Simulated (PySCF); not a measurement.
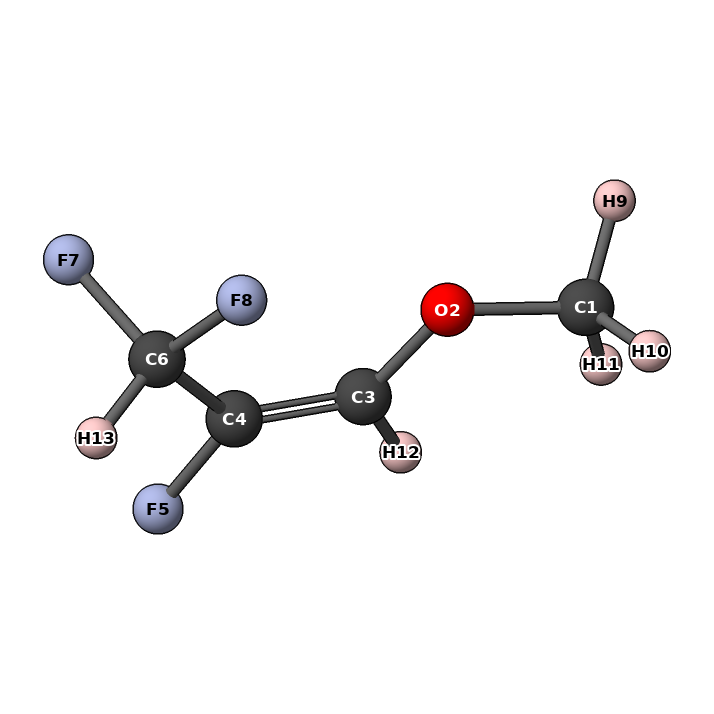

The questions are on isotropic NMR shieldings of the F atoms. Geometry: an image of a reaction path computed with GFN2-xTB, not a minimum. Method: GIAO PBE0/pcSseg-1 NMR shielding, non-relativistic, gas phase (PySCF 2.14.0).

List the isotropic NMR shieldings of the F atoms.

| atom | σ (ppm) |
| --- | --- |
| F5 | 362.3 |
| F7 | 295.1 |
| F8 | 327.0 |

The PBE0/pcSseg-1 NMR shielding run behind this (13 atoms in its input) took 15 s (wall time) on one thread of Arm Neoverse V1, with a peak memory of 0.75 GiB. The host was shared with other jobs, which can slow a run.
